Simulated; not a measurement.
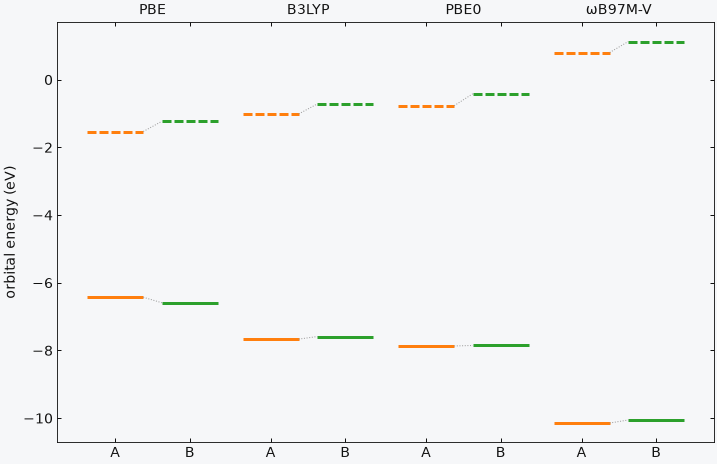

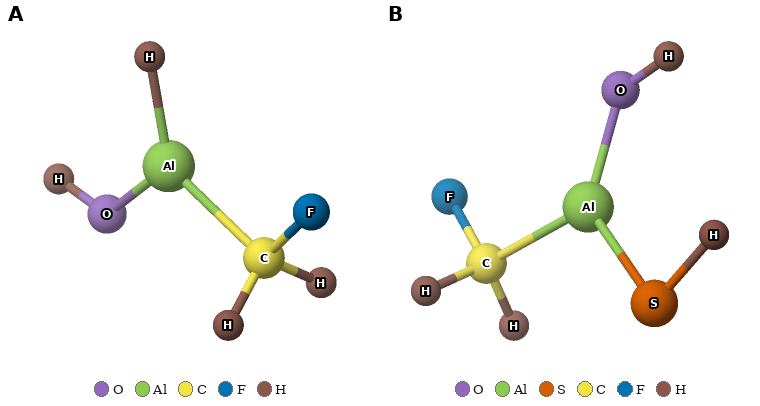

One change: A, CH₄AlFO (SMILES [OH][AlH][CH2]F), becomes B, CH₄AlFOS (SMILES [OH][Al]([SH])[CH2]F). H on Al is replaced by SH. HOMO (solid) and LUMO (dashed) computed in def2-TZVPP at PBE0-D4/def2-TZVP geometries, both minima by their frequencies, gas phase. Empty levels above zero depend strongly on the basis.

**What does the change do to HOMO and LUMO?**

PBE: the HOMO falls by 0.17 eV, the LUMO rises by 0.30 eV, and the separation goes from 4.89 to 5.36 eV. B3LYP: the HOMO rises by 0.08 eV, the LUMO rises by 0.30 eV, and the separation goes from 6.65 to 6.87 eV. PBE0: the HOMO hardly moves, the LUMO rises by 0.35 eV, and the separation goes from 7.10 to 7.44 eV. ωB97M-V: the HOMO rises by 0.09 eV, the LUMO rises by 0.33 eV, and the separation goes from 10.95 to 11.18 eV.

**Do the functionals agree on the effect?**

Not on every direction; the HOMO shift lies between −0.17 and 0.09 eV and the LUMO shift between 0.30 and 0.35 eV, while the separations themselves differ by up to 6.1 eV between functionals.

Note: one conformer of each flexible molecule.
